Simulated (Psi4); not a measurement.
# HSE06/def2-SVP (core potential) run of Li2I2 ((LiI)2 ring)

What is the vertical ionisation energy of Li2I2 ((LiI)2 ring) at HSE06/def2-SVP (core potential)? 

Program for the calculation: Psi4 1.11.

1 further run of the same task is left out (set aside as unsound or not needed).

### 1 The system as given

Li2I2 has 4 atoms, charge 0, and is taken as a singlet. The shape comes from GFN2-xTB, which is rough for such elements, and wasn't checked as a minimum.

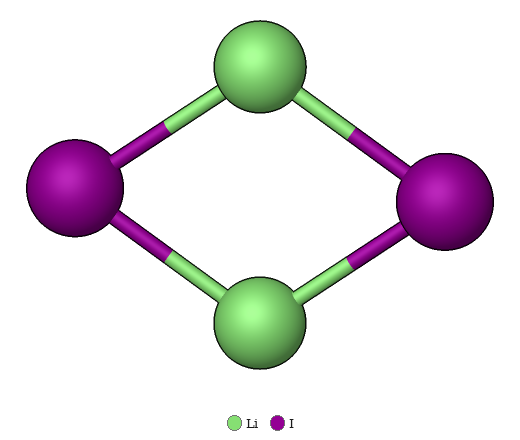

Viewed from a chosen angle; lithium green, iodine purple.

### 2 The energy at HSE06/def2-SVP (core potential)

The input, calc.py:

```python
import psi4

psi4.set_memory('1600 MB')
psi4.set_num_threads(1)
psi4.set_output_file('i2li2.out', False)

molecule = psi4.geometry("""
0 1
Li    -0.921940    -1.153490     0.482300
I     -1.788190     1.227260    -0.480240
Li     0.922480     1.153790    -0.482370
I      1.787650    -1.227570     0.480310
units angstrom
symmetry c1
""")

psi4.set_options({
    'puream': True,
    'e_convergence': 1e-09,
    'd_convergence': 1e-08,
    'scf_type': 'pk',
    'dft_radial_points': 99,
    'dft_spherical_points': 590,
})

energy_value = psi4.energy("hse06/def2-SVP", molecule=molecule)
print(f'total energy {energy_value:.8f} hartree = {energy_value * 27.211386:.5f} eV')
```

Run with:

```bash
$ python calc.py
```

i2li2.out:

```text
[...]
    !!!  WARNING: ECP capability is in beta. Please check occupations closely.  !!!
[...]
  Running in c1 symmetry.
[...]
  Nuclear repulsion =  134.546853722091498
[...]
  Multiplicity = 1
[...]
  Nalpha       = 28
  Nbeta        = 28
[...]
    Number of basis functions: 70
[...]
   @RKS iter   1:  -610.25410900016141   -5.61253e+00   1.06734e-02 DIIS/ADIIS
[...]
   @RKS iter  15:  -610.62966373043730    7.16000e-10   2.48273e-09 DIIS
[...]
    Orbital Energies [Eh]
    ---------------------
    Doubly Occupied:
       1A     -6.844430     2A     -6.844401     3A     -4.853027
       4A     -4.852999     5A     -4.852624     6A     -4.852594
       7A     -4.850103     8A     -4.850074     9A     -2.041185
      10A     -2.041028    11A     -1.880850    12A     -1.880819
      13A     -1.880670    14A     -1.880639    15A     -1.878367
      16A     -1.878338    17A     -1.878000    18A     -1.877970
      19A     -1.877444    20A     -1.877414    21A     -0.650264
      22A     -0.647044    23A     -0.283717    24A     -0.260022
      25A     -0.259913    26A     -0.249612    27A     -0.246085
      28A     -0.236521
[...]
  @RKS Final Energy:  -610.62966373043730
   => Energetics <=
    Nuclear Repulsion Energy =            134.5468537220914982
    One-Electron Energy =               -1326.7358962399885058
    Two-Electron Energy =                 619.2022380592874242
    DFT Exchange-Correlation Energy =     -37.6428592718277386
    Empirical Dispersion Energy =           0.0000000000000000
    VV10 Nonlocal Energy =                  0.0000000000000000
    Total Energy =                       -610.6296637304373007
[...]
 Multipole Moments:
 ------------------------------------------------------------------------------------
     Multipole            Electronic (a.u.)      Nuclear  (a.u.)        Total (a.u.)
 ------------------------------------------------------------------------------------
 L = 1.  Multiply by 2.5417464519 to convert [e a0] to [Debye]
 Dipole X            :         -0.0015596            0.0031289            0.0015693
 Dipole Y            :         -0.0009890            0.0017673            0.0007783
 Dipole Z            :          0.0001883           -0.0004056           -0.0002173
 Magnitude           :                                                    0.0017651
[...]
```

On the terminal:

```text
total energy -610.62966373 hartree = -16616.07948 eV
```

Run time: 18 s. Hardware: 1 thread of Intel Xeon 6975P-C (Granite Rapids), shared host; peak memory 0.61 GiB.

### 3 The doublet cation at the same level

The input, i2li2.dat:

```
memory 1600 mb

molecule {
  1 2
  Li
  I 1 2.710137
  Li 2 2.711666 1 69.93793
  I 3 2.710378 2 110.03629 1 0.00254
  symmetry c1
  no_reorient
  no_com
}

set basis def2-SVP
set reference uks
set puream true
set e_convergence 1e-09
set d_convergence 1e-08
set scf_type pk
set dft_radial_points 99
set dft_spherical_points 590
set maxiter 200

E, wfn = energy("hse06", return_wfn=True)
oeprop(wfn, "DIPOLE", "MAYER_INDICES", "QUADRUPOLE")
```

Run with:

```bash
$ psi4 -n 1 i2li2.dat i2li2.out
```

i2li2.out:

```text
[...]
    !!!  WARNING: ECP capability is in beta. Please check occupations closely.  !!!
[...]
  Running in c1 symmetry.
[...]
  Nuclear repulsion =  134.546853701846487
[...]
  Multiplicity = 2
[...]
  Nalpha       = 28
  Nbeta        = 27
[...]
    Number of basis functions: 70
[...]
   @UKS iter   1:  -610.06470333176890   -5.55583e+00   8.88626e-03 ADIIS/DIIS
[...]
   @UKS iter  17:  -610.31045667950877   -4.77485e-12   4.85326e-09 DIIS
[...]
   @S^2 Observed:                7.537886814E-01
[...]
    Orbital Energies [Eh]
    ---------------------
    Alpha Occupied:
       1A     -7.062963     2A     -7.062928     3A     -5.076475
       4A     -5.076434     5A     -5.068048     6A     -5.068017
       7A     -5.066774     8A     -5.066743     9A     -2.223663
      10A     -2.223518    11A     -2.102555    12A     -2.102516
      13A     -2.100591    14A     -2.100554    15A     -2.099477
      16A     -2.099441    17A     -2.093154    18A     -2.093123
      19A     -2.092898    20A     -2.092869    21A     -0.868136
      22A     -0.865152    23A     -0.484531    24A     -0.465873
      25A     -0.459046    26A     -0.458176    27A     -0.457973
      28A     -0.451472
    Alpha Virtual:
[...]
  @UKS Final Energy:  -610.31045667950877
   => Energetics <=
    Nuclear Repulsion Energy =            134.5468537018464872
    One-Electron Energy =               -1314.9165482713774509
    Two-Electron Energy =                 607.4788456100660596
    DFT Exchange-Correlation Energy =     -37.4196077200438140
    Empirical Dispersion Energy =           0.0000000000000000
    VV10 Nonlocal Energy =                  0.0000000000000000
    Total Energy =                       -610.3104566795087749
[...]
 Multipole Moments:
 ------------------------------------------------------------------------------------
     Multipole            Electronic (a.u.)      Nuclear  (a.u.)        Total (a.u.)
 ------------------------------------------------------------------------------------
 L = 1.  Multiply by 2.5417464519 to convert [e a0] to [Debye]
 Dipole X            :          0.0002000           -0.0003270           -0.0001271
 Dipole Y            :          0.0023648           -0.0035331           -0.0011683
 Dipole Z            :          0.0005663            0.0006974            0.0012637
 Magnitude           :                                                    0.0017257
 L = 2.  Multiply by 1.3450342976 to convert [e a0^2] to [Debye ang]
 Quadrupole XX       :        -41.4112584            0.0000006          -41.4112577
 Quadrupole XY       :          0.0128223           -0.0128278           -0.0000056
[...]
```

Run time: 29 s. Hardware: 1 thread of Intel Xeon 6975P-C (Granite Rapids), shared host; peak memory 0.61 GiB.

### 4 Summary of results

Level: HSE06/def2-SVP (core potential).

```
                                          quantity          value
                       singlet Li2I2: total energy  -610.62966 Eh
                      singlet Li2I2: dipole moment         0.00 D
                        singlet Li2I2: HOMO energy       -6.44 eV
                        singlet Li2I2: LUMO energy       -1.42 eV
                      singlet Li2I2: HOMO–LUMO gap        5.02 eV
                      doublet cation: total energy  -610.31046 Eh
doublet cation: HOMO energy (highest over α and β)      -11.35 eV
 doublet cation: LUMO energy (lowest over α and β)      -10.94 eV
                              doublet cation: ⟨S²⟩          0.754
vertical ionisation energy (to the doublet cation)       8.686 eV
```

What this shows: Removing an electron at fixed nuclei costs 8.69 eV (200 kcal/mol). −ε(HOMO) before ionisation, 6.44 eV, is 2.25 eV below this ionisation energy.
